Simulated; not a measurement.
# Bands of 1T-HfS₂ bilayer along high-symmetry lines in an electric field

1T-HfS₂ bilayer, with a = 3.612 Å in the plane. Computed with PBE (a plane-wave cutoff of 420 eV and 18 × 18 × 1 k-points). The field stands at right angles to the layer. Each panel has its zero at its own valence-band top.

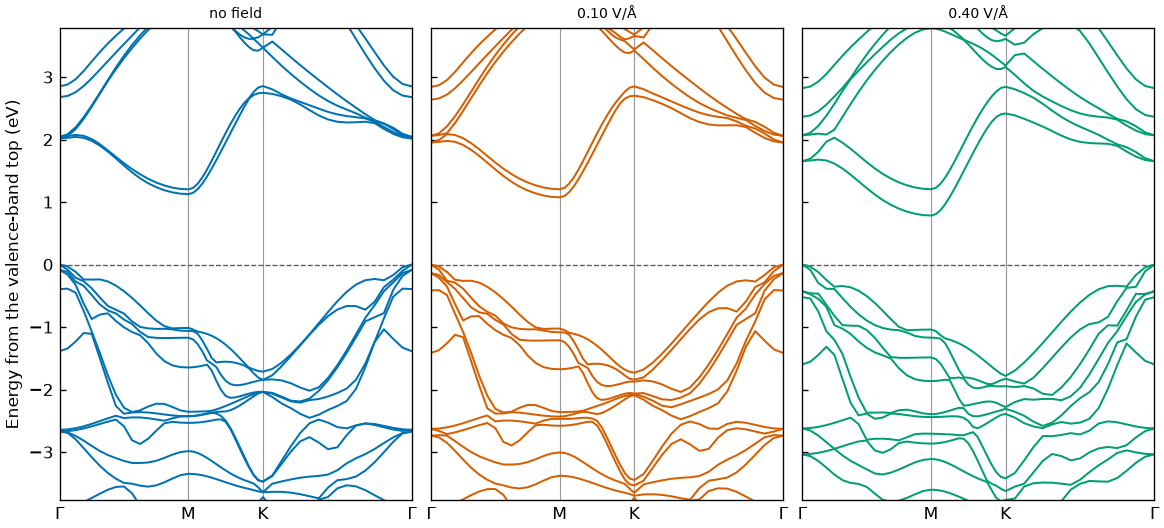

| field | gap on the path (eV) | smallest vertical gap (eV) | valence top | conduction bottom |
| --- | --- | --- | --- | --- |
| no field | 1.13 | 2.01 | Γ | M |
| 0.10 V/Å | 1.08 | 1.95 | Γ | M |
| 0.40 V/Å | 0.78 | 1.65 | Γ | M |

The gap on this path is largest with no field, 1.13 eV, and smallest with 0.40 V/Å, 0.78 eV. Gaps from PBE tend to fall short of measured ones, often by a third or more. Spin–orbit coupling is left out.

Wall times of the underlying runs (PBE-D3(BJ), HfS2, 6 atoms, k-mesh 18×18×1, cutoff 420 eV), all on 4 threads of Intel Xeon at 2.70GHz, shared host:

| run | runs | wall time |
| --- | --- | --- |
| SCF, bands and DOS | 1 | 29 s |
| SCF and bands | 2 | 28 to 37 s each |
